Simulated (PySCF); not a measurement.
```yaml
atoms:
  - { symbol: C, position_ang: [2.4499, 0.4722, -0.2233] }
  - { symbol: C, position_ang: [1.5335, -0.4329, 0.0713] }
  - { symbol: C, position_ang: [0.4039, -0.2123, 1.0429] }
  - { symbol: C, position_ang: [-0.8452, -0.0333, 0.2506] }
  - { symbol: C, position_ang: [-1.6154, -1.2224, -0.1949] }
  - { symbol: C, position_ang: [-1.1005, 1.2704, -0.4135] }
  - { symbol: H, position_ang: [3.2096, 0.2969, -0.9666] }
  - { symbol: H, position_ang: [2.4827, 1.4277, 0.2743] }
  - { symbol: H, position_ang: [1.5137, -1.3837, -0.4445] }
  - { symbol: H, position_ang: [0.6104, 0.6774, 1.6421] }
  - { symbol: H, position_ang: [0.3171, -1.0776, 1.7050] }
  - { symbol: H, position_ang: [-1.5211, -2.0416, 0.5162] }
  - { symbol: H, position_ang: [-1.2694, -1.5897, -1.1699] }
  - { symbol: H, position_ang: [-2.6717, -0.9759, -0.3100] }
  - { symbol: H, position_ang: [-0.6796, 1.2968, -1.4269] }
  - { symbol: H, position_ang: [-2.1719, 1.4514, -0.5095] }
  - { symbol: H, position_ang: [-0.6527, 2.0889, 0.1466] }
```

Geometry: GFN2-xTB.

Method: UKS B3LYP, pcH-1 on C H, non-relativistic, mean-field spin-orbit, GIAO (PySCF 2.14.0, density-fitted response routines).

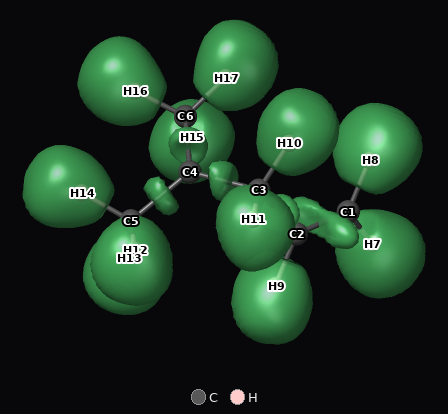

C₆H₁₁ (SMILES C=CC[C](C)C) (doublet). Isosurface of the ELF at 0.85 (green), seen at an oblique angle. Core shells and regions of very low density are left out.

### Where are the electrons localised?

The surface consists of five regions between bonded C–C atoms (shared pairs) and eleven regions around hydrogen nuclei.

Values along some short contacts:
C–C (1.32 Å): the ELF peaks at about 0.95 between the atoms: a multiple bond. C–H (1.08 Å): the ELF climbs to about 1 towards the hydrogen, as it does in any bond to H: a covalent bond by its length.

Cost: the PySCF run behind this (17 atoms in its input) needed 30 s on one thread of Intel Xeon 6975P-C, with a peak memory of 0.97 GiB. The host was shared, so the time is rough.
